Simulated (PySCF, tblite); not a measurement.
# C₂₉H₂₀: electronic excitations, NMR shifts

Wanted: electronic excitations, NMR shifts for C₂₉H₂₀ (`C(=C=C(c1ccccc1)c1ccccc1)=C=C(c1ccccc1)c1ccccc1`).

Computed with tblite 0.8.0 and PySCF 2.14.0 and routines of our own; the level stands in each step. Atoms count from 0.

### 1 The system as given

49 atoms, charge 0, multiplicity 1; geometry from: force field, distance geometry or constructed start.

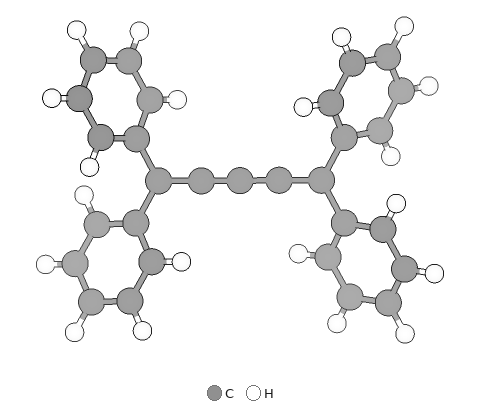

The starting geometry (carbon grey, hydrogen white).

### 2 Optimising the geometry with GFN2-xTB

The job: settings as JSON, then the geometry in Å.

```
{"job": {"kind": "relax", "xc": "GFN2-xTB", "basis": "xTB"}, "charge": 0, "multiplicity": 1}
C      0.004900    -0.001800    -0.001600
C      1.178900     0.215000     0.005300
C      2.477100     0.441800     0.026500
C      3.316000    -0.232000    -1.005100
C      2.889400    -0.373400    -2.326700
C      3.692700    -1.010700    -3.279800
C      4.937400    -1.520300    -2.910100
C      5.377800    -1.395100    -1.588600
C      4.572300    -0.761900    -0.643000
C      3.003600     1.371700     1.065900
C      2.530700     1.345400     2.384100
C      3.044300     2.219600     3.346900
C      4.036200     3.135600     3.004600
C      4.521100     3.174700     1.689800
C      4.003300     2.305600     0.731400
C     -1.184100    -0.211800    -0.005900
C     -2.471500    -0.442300    -0.024700
C     -3.037100    -1.204100    -1.182400
C     -4.262900    -0.811700    -1.741900
C     -4.803100    -1.511600    -2.822700
C     -4.132800    -2.603800    -3.357300
C     -2.912600    -3.002800    -2.813900
C     -2.363900    -2.301100    -1.726200
C     -3.291300     0.060300     1.114500
C     -3.055500     1.333900     1.677600
C     -3.837100     1.791900     2.746400
C     -4.845600     0.997100     3.265300
C     -5.088000    -0.264400     2.724300
C     -4.312300    -0.726800     1.653700
H      1.929500     0.026200    -2.642800
H      3.355700    -1.105000    -4.305000
H      5.561000    -2.017800    -3.643300
H      6.339800    -1.799500    -1.299000
H      4.929400    -0.684600     0.386000
H      1.764500     0.639200     2.681000
H      2.671200     2.189900     4.363300
H      4.437400     3.816000     3.742800
H      5.291700     3.891900     1.414900
H      4.389100     2.353000    -0.286100
H     -4.807500     0.048400    -1.349400
H     -5.755300    -1.200500    -3.247300
H     -4.547100    -3.156300    -4.196400
H     -2.377500    -3.857500    -3.231400
H     -1.415100    -2.640500    -1.321800
H     -2.277700     1.978300     1.284200
H     -3.642400     2.778000     3.162000
H     -5.445700     1.354000     4.096200
H     -5.876600    -0.889000     3.133000
H     -4.511200    -1.718300     1.254500
```

Launch:

```bash
$ OMP_NUM_THREADS=2 python large_run.py task.json out
```

This one command runs all jobs of the session in turn.

The program printed:

```text
step      E/eV     max force
  0   -1961.24967    6.556
  1   -1961.37435    7.958
  2   -1961.77980    0.773
  3   -1961.82973    0.499
  4   -1961.86102    0.629
  5   -1961.89400    0.953
  6   -1961.92346    0.391
  7   -1961.96649    0.892
  8   -1962.03832    0.962
  9   -1962.08039    0.527
 10   -1962.11536    0.228
 11   -1962.13123    0.323
 12   -1962.14016    0.194
 13   -1962.14639    0.107
 14   -1962.15272    0.179
 15   -1962.15742    0.200
 16   -1962.16056    0.096
 17   -1962.16324    0.100
 18   -1962.16686    0.184
 19   -1962.17196    0.267
 20   -1962.17801    0.221
 21   -1962.18459    0.161
 22   -1962.19291    0.162
 23   -1962.20505    0.335
 24   -1962.22085    0.430
 25   -1962.23721    0.329
 26   -1962.25251    0.164
 27   -1962.26710    0.210
 28   -1962.28393    0.404
 29   -1962.30718    0.440
 30   -1962.33510    0.259
 31   -1962.36560    0.283
 32   -1962.39805    0.369
 33   -1962.43317    0.519
 34   -1962.46098    0.384
 35   -1962.46850    0.311
 36   -1962.49786    0.211
 37   -1962.51735    0.230
 38   -1962.54582    0.270
 39   -1962.56288    0.178
 40   -1962.57870    0.153
 41   -1962.59145    0.217
 42   -1962.60600    0.262
 43   -1962.61919    0.176
 44   -1962.62931    0.150
 45   -1962.63513    0.118
 46   -1962.63878    0.105
 47   -1962.64177    0.091
 48   -1962.64421    0.085
 49   -1962.64626    0.093
 50   -1962.64828    0.079
 51   -1962.65090    0.060
 52   -1962.65308    0.070
 53   -1962.65584    0.088
 54   -1962.65905    0.115
 55   -1962.66293    0.119
 56   -1962.66692    0.085
 57   -1962.67090    0.111
 58   -1962.67532    0.118
 59   -1962.68121    0.150
 60   -1962.68989    0.230
 61   -1962.70241    0.282
 62   -1962.71922    0.282
 63   -1962.73981    0.293
 64   -1962.76147    0.278
 65   -1962.77582    0.277
 66   -1962.78956    0.329
 67   -1962.80771    0.176
 68   -1962.84001    0.148
 69   -1962.85796    0.200
 70   -1962.87637    0.226
 71   -1962.89220    0.233
 72   -1962.90829    0.248
 73   -1962.93170    0.267
 74   -1962.95527    0.275
 75   -1962.98530    0.225
 76   -1963.00619    0.256
 77   -1963.03130    0.279
 78   -1963.04998    0.234
 79   -1963.06480    0.251
 80   -1963.07656    0.189
 81   -1963.08338    0.130
 82   -1963.08756    0.120
 83   -1963.09416    0.113
 84   -1963.10363    0.138
 85   -1963.11315    0.155
 86   -1963.12305    0.178
 87   -1963.13259    0.173
 88   -1963.14157    0.169
 89   -1963.15018    0.140
 90   -1963.15677    0.118
 91   -1963.16101    0.119
 92   -1963.16495    0.099
 93   -1963.16893    0.079
 94   -1963.17082    0.066
 95   -1963.17298    0.063
 96   -1963.17516    0.074
 97   -1963.17713    0.056
 98   -1963.17841    0.059
 99   -1963.17940    0.060
100   -1963.18049    0.068
101   -1963.18189    0.075
102   -1963.18327    0.082
103   -1963.18443    0.057
104   -1963.18534    0.042
105   -1963.18616    0.050
106   -1963.18677    0.036
107   -1963.18722    0.028
108   -1963.18754    0.027
109   -1963.18789    0.031
110   -1963.18819    0.031
111   -1963.18849    0.029
112   -1963.18885    0.029
113   -1963.18928    0.042
114   -1963.18973    0.042
115   -1963.19012    0.030
116   -1963.19044    0.026
117   -1963.19069    0.026
118   -1963.19089    0.021
119   -1963.19101    0.018
```

The steps of the relaxation:

| step | energy from step 0 (eV) | largest force (eV/Å) |
| --- | --- | --- |
| 0 | 0.0000 | 6.5562 |
| 1 | -0.1247 | 7.9570 |
| 2 | -0.5301 | 0.7729 |
| 3 | -0.5801 | 0.4993 |
| 4 | -0.6114 | 0.6283 |
| 5 | -0.6443 | 0.9528 |
| 6 | -0.6738 | 0.3916 |
| 7 | -0.7168 | 0.8920 |
| 8 | -0.7887 | 0.9621 |
| 17 | -0.9136 | 0.0996 |
| 27 | -1.0174 | 0.2097 |
| 37 | -1.2677 | 0.2296 |
| 46 | -1.3891 | 0.1055 |
| 56 | -1.4172 | 0.0856 |
| 66 | -1.5399 | 0.3286 |
| 76 | -1.7565 | 0.2560 |
| 85 | -1.8635 | 0.1551 |
| 95 | -1.9233 | 0.0633 |
| 105 | -1.9365 | 0.0504 |
| 115 | -1.9405 | 0.0303 |
| 116 | -1.9408 | 0.0260 |
| 117 | -1.9410 | 0.0254 |
| 118 | -1.9412 | 0.0208 |
| 119 | -1.9413 | 0.0173 |

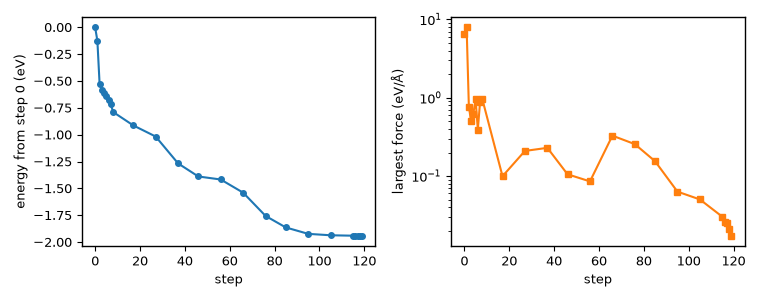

Energy and force, step by step.

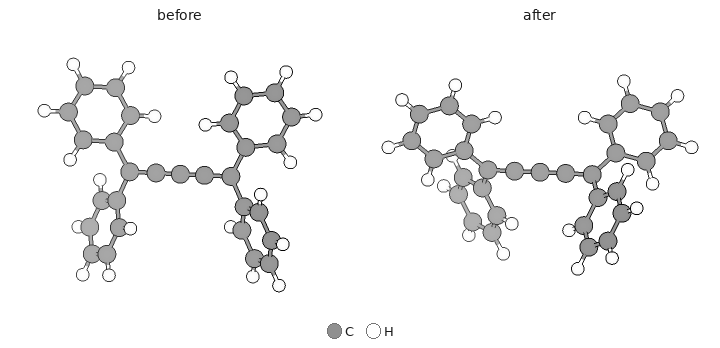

Before and after, at one scale.

Distances of close pairs at the start and the end, largest changes first:

| bond | before (Å) | after (Å) | change (Å) |
| --- | --- | --- | --- |
| C0–C1 | 1.194 | 1.268 | +0.074 |
| C0–C15 | 1.207 | 1.268 | +0.060 |
| C16–C17 | 1.497 | 1.468 | -0.029 |
| C21–C22 | 1.406 | 1.381 | -0.025 |
| C16–C23 | 1.491 | 1.468 | -0.023 |
| C2–C3 | 1.491 | 1.468 | -0.022 |
| C2–C9 | 1.491 | 1.469 | -0.022 |
| C24–C25 | 1.401 | 1.381 | -0.020 |

The next job starts from the end point, and lists it.

### 3 Harmonic vibrations with GFN2-xTB

The job: settings as JSON, then the geometry in Å.

```
{"job": {"kind": "ir", "xc": "GFN2-xTB", "basis": "xTB"}, "charge": 0, "multiplicity": 1}
C     -0.000632     0.002167    -0.001060
C      1.247419     0.225288     0.012500
C      2.550347     0.458609     0.026254
C      3.490766    -0.640101    -0.227936
C      3.134555    -1.688225    -1.076903
C      4.008163    -2.732559    -1.307356
C      5.248786    -2.752326    -0.690689
C      5.605863    -1.723035     0.164777
C      4.736144    -0.674483     0.397710
C      3.045011     1.814854     0.295604
C      2.329207     2.669509     1.134355
C      2.780221     3.951303     1.380672
C      3.948141     4.404806     0.789097
C      4.658685     3.568486    -0.055967
C      4.212599     2.284092    -0.304839
C     -1.248440    -0.222243    -0.015246
C     -2.550943    -0.457438    -0.027408
C     -3.297681    -0.360890    -1.287740
C     -4.621583     0.075656    -1.303123
C     -5.307824     0.183074    -2.498092
C     -4.687142    -0.140354    -3.693439
C     -3.366933    -0.561517    -3.689304
C     -2.676116    -0.668493    -2.498072
C     -3.238828    -0.814274     1.219420
C     -2.788095    -0.310201     2.439580
C     -3.421420    -0.654582     3.617566
C     -4.509971    -1.511828     3.598497
C     -4.955892    -2.029010     2.393179
C     -4.326640    -1.686213     1.211250
H      2.169499    -1.667022    -1.563084
H      3.721409    -3.534974    -1.971375
H      5.934108    -3.565571    -0.878595
H      6.567082    -1.737824     0.657983
H      5.015571     0.115930     1.079723
H      1.420244     2.312308     1.597391
H      2.219785     4.601106     2.036965
H      4.299277     5.407492     0.982865
H      5.564300     3.919786    -0.529485
H      4.761191     1.645624    -0.982736
H     -5.106003     0.346835    -0.375947
H     -6.332345     0.526814    -2.496633
H     -5.229793    -0.062545    -4.624143
H     -2.874662    -0.807010    -4.619306
H     -1.648305    -1.002787    -2.491853
H     -1.942021     0.362397     2.450186
H     -3.066261    -0.253313     4.555778
H     -5.004644    -1.777992     4.520952
H     -5.796817    -2.707686     2.373178
H     -4.667952    -2.108880     0.276933
```

The program printed:

```text
mode    cm-1     km/mol
  1      16.6      0.12
  2      17.4      0.13
  3      20.2      0.10
  4      26.3      0.06
  5      32.9      0.07
  6      49.3      0.02
  7      59.8      0.62
  8      65.8      0.37
  9      71.3      0.03
 10      75.8      0.02
 11      82.1      0.00
 12     140.4      0.15
 13     176.0      0.09
 14     206.2      0.28
 15     208.1      0.16
 16     219.0      0.01
 17     231.7      0.02
 18     241.0      0.02
 19     291.8      0.36
 20     302.7      0.04
 21     358.3      0.31
 22     362.1      1.00
 23     368.8      0.19
 24     369.2      0.20
 25     378.6      0.36
 26     379.0      0.26
 27     387.6      0.33
 28     398.4      0.05
 29     417.4      0.52
 30     425.8      0.27
 31     433.9      3.36
 32     473.3      0.01
 33     518.5     16.97
 34     569.2      4.80
 35     570.3      0.33
 36     586.2      6.04
 37     586.4      1.34
 38     588.3      0.02
 39     589.4      0.04
 40     598.9      1.69
 41     600.1      1.14
 42     660.0      0.12
 43     665.4      5.05
 44     667.1      1.19
 45     667.3     13.75
 46     670.7      0.04
 47     716.9      0.34
 48     754.4      1.09
 49     756.7      9.65
 50     760.5     20.02
 51     761.3     38.06
 52     874.0      1.31
 53     874.5      0.87
 54     878.4      0.26
 55     879.0      0.75
 56     896.8      0.17
 57     897.2      0.54
 58     902.8      0.88
 59     903.6      0.20
 60     904.1      0.01
 61     904.8      0.79
 62     927.8      0.80
 63     928.3      0.71
 64     929.8      1.03
 65     930.3      0.07
 66     931.0      0.38
 67     931.6      0.10
 68     936.5      1.11
 69     936.9      0.00
 70     950.1      0.06
 71     978.8      9.72
 72    1005.1      0.43
 73    1005.3      0.38
 74    1011.8      0.04
 75    1083.9      0.08
 76    1084.6      0.15
 77    1084.9      0.43
 78    1085.1      0.34
 79    1121.7      1.01
 80    1122.0      1.63
 81    1122.7      0.01
 82    1125.9      0.26
 83    1171.4      2.43
 84    1182.0      0.10
 85    1182.2      0.15
 86    1182.3      0.29
 87    1182.4      0.18
 88    1197.4      0.71
 89    1198.0      0.35
 90    1199.1      0.65
 91    1204.7      6.76
 92    1231.8      0.10
 93    1279.9      0.15
 94    1280.2      0.42
 95    1284.8      0.15
 96    1287.7      0.06
 97    1290.8      2.47
 98    1291.8      2.26
 99    1320.4      0.33
100    1320.6      0.34
101    1323.5      0.00
102    1324.1      0.02
103    1426.5     10.58
104    1429.5      0.11
105    1429.7      0.66
106    1435.9      0.41
107    1461.0      0.04
108    1468.9      0.01
109    1471.5      5.90
110    1471.6      5.98
111    1490.7     74.64
112    1576.9      0.17
113    1577.1      0.40
114    1579.7      2.71
115    1580.2      0.01
116    1592.2      8.72
117    1592.5      8.36
118    1595.1     32.48
119    1595.7      3.86
120    1918.5      0.00
121    2130.3    360.35
122    3069.5      8.46
123    3070.3     14.39
124    3070.7     10.99
125    3071.5      2.68
126    3071.8      7.85
127    3072.0      8.53
128    3072.5      3.41
129    3073.0      0.27
130    3079.2     35.58
131    3079.8     37.06
132    3080.1     33.06
133    3080.7     13.39
134    3083.1     59.44
135    3084.1    104.58
136    3084.3     83.12
137    3085.3     70.27
138    3091.0     93.57
139    3091.6     88.17
140    3092.5     96.32
141    3093.1     24.75
```

Which atoms move in the most intense modes:

| cm⁻¹ | km/mol | atoms |
| --- | --- | --- |
| 1491 | 74.6 | C16 26 %, C2 25 %, C0 13 % |
| 2130 | 360.4 | C0 52 %, C15 23 %, C1 23 % |
| 3084 | 104.6 | H35 21 %, H37 19 %, H38 18 %, H34 17 % |
| 3084 | 83.1 | H39 28 %, H42 14 %, H48 14 %, H40 12 % |
| 3085 | 70.3 | H33 27 %, H30 21 %, H32 19 %, H29 13 % |
| 3091 | 93.6 | H41 36 %, H42 17 %, H40 14 % |
| 3092 | 88.2 | H46 38 %, H45 17 % |
| 3092 | 96.3 | H31 24 %, H36 22 %, H30 12 % |

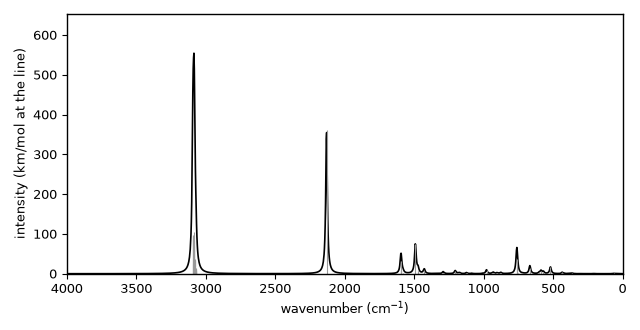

The infrared spectrum from these modes, unscaled. Lines are broadened to a width of 14 cm⁻¹ (Lorentzian).

### 4 Electronic excitations: TDA B3LYP/def2-SVP

The job, as its differences from that of step 3:

```diff
@@ -1,2 +1,2 @@
-{"job": {"kind": "ir", "xc": "GFN2-xTB", "basis": "xTB"}, "charge": 0, "multiplicity": 1}
+{"job": {"kind": "uv", "basis": "def2-SVP", "grid": 1, "kgrid": 0, "vcut": 1.5, "nstates": 6, "ntriplets": 2, "tda": true, "delta": ["ip_vertical"], "pop": true, "xc": "B3LYP"}, "charge": 0, "multiplicity": 1}
 C     -0.000632     0.002167    -0.001060
```

Method: TDA B3LYP/def2-SVP, vertical, gas phase, core orbitals frozen in the response, virtual orbitals cut by energy.

The program printed:

```text
start: PBE on a coarse grid of 41435 points
cycle   1  E = -1114.3320112830  dE =  4.427e+00  |g| = 8.701e-01  |ddm| = 1.037e+01
cycle   2  E = -1114.1795097978  dE =  1.525e-01  |g| = 1.175e+00  |ddm| = 2.944e+00
cycle   3  E = -1114.5330734358  dE = -3.536e-01  |g| = 3.070e-01  |ddm| = 2.018e+00
cycle   4  E = -1114.5577231506  dE = -2.465e-02  |g| = 1.477e-01  |ddm| = 6.933e-01
cycle   5  E = -1114.5647027441  dE = -6.980e-03  |g| = 5.585e-02  |ddm| = 2.614e-01
cycle   6  E = -1114.5653287919  dE = -6.260e-04  |g| = 2.722e-02  |ddm| = 9.483e-02
cycle   7  E = -1114.5655165777  dE = -1.878e-04  |g| = 9.776e-03  |ddm| = 4.465e-02
final grid: 181919 points
cycle   8  E = -1116.2327887217  dE = -9.228e-03  |g| = 3.634e-02  |ddm| = 5.620e-01
cycle   9  E = -1116.2320399146  dE =  7.488e-04  |g| = 6.323e-02  |ddm| = 1.474e-01
cycle  10  E = -1116.2331483379  dE = -1.108e-03  |g| = 1.538e-02  |ddm| = 9.924e-02
cycle  11  E = -1116.2332147157  dE = -6.638e-05  |g| = 3.182e-03  |ddm| = 2.263e-02
cycle  12  E = -1116.2332189557  dE = -4.240e-06  |g| = 2.322e-03  |ddm| = 6.396e-03
cycle  13  E = -1116.2332182298  dE =  7.259e-07  |g| = 9.734e-04  |ddm| = 3.564e-03
cycle  14  E = -1116.2332179367  dE =  2.931e-07  |g| = 2.219e-04  |ddm| = 1.417e-03
cycle  15  E = -1116.2332164908  dE =  1.446e-06  |g| = 9.670e-05  |ddm| = 4.273e-04
converged SCF energy = -1116.2332164908
Vertical ionisation energy (delta-SCF) = 6.7162 eV   <S^2> = 0.761

Static polarisability (au): isotropic 391.214, principal 246.268 311.822 615.551

Singlet excitations
state   eV       nm        f      main configurations
  1   2.8700    432.0   0.15347   H->L 0.68, H-1->L+1 0.30
  2   3.0310    409.1   0.00000   H->L+1 0.54, H-1->L 0.45
  3   3.8810    319.5   1.91929   H-1->L+1 0.65, H->L 0.27
  4   4.1242    300.6   0.00001   H-1->L 0.46, H->L+1 0.38
  5   4.4283    280.0   0.00397   H->L+2 0.61, H-6->L 0.11, H-7->L 0.08
  6   4.4299    279.9   0.00317   H->L+3 0.60, H-7->L 0.11, H-6->L 0.08

Triplet excitations (Tamm-Dancoff, eV): 2.2369 2.2754
```

Wall time 5 min (2 threads of Arm Neoverse N1, shared host); peak memory 1.7 GiB.

The orbitals next to the gap, with their largest atomic shares:

| orbital | eV | atoms |
| --- | --- | --- |
| HOMO−4 | -7.09 | C9 8 %, C3 8 %, C12 7 % |
| HOMO−3 | -7.04 | C19 7 %, C27 7 %, C22 7 % |
| HOMO−2 | -7.03 | C11 7 %, C5 7 %, C14 7 % |
| HOMO−1 | -5.90 | C15 19 %, C1 19 %, C2 8 % |
| HOMO | -5.55 | C1 16 %, C15 16 %, C16 7 % |
| LUMO | -1.98 | C15 16 %, C1 16 %, C2 9 % |
| LUMO+1 | -1.70 | C15 20 %, C1 20 %, C2 9 % |
| LUMO+2 | -0.48 | C18 14 %, C28 14 %, C21 13 % |
| LUMO+3 | -0.47 | C14 14 %, C8 14 %, C11 13 % |

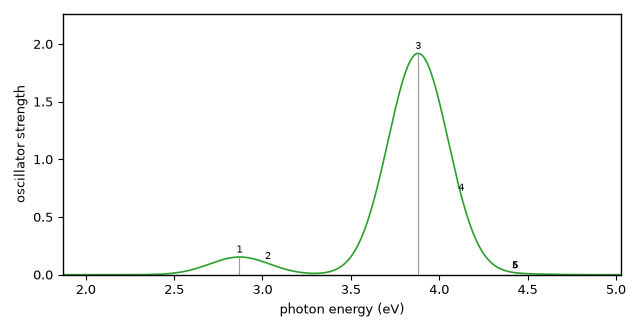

Absorption spectrum from the 6 singlet states computed; above the last one it falls off for lack of states. Lines are broadened to a width of 0.40 eV (Gaussian).

Further results of this job:

| property | computed |
| --- | --- |
| dipole moment (D) | 0.00 |
| polarisability (Å³) | 57.97 |
| HOMO–LUMO gap (eV) | 3.57 |
| −ε(HOMO) (eV) | 5.55 |

(Continued in part 2 of 2.)
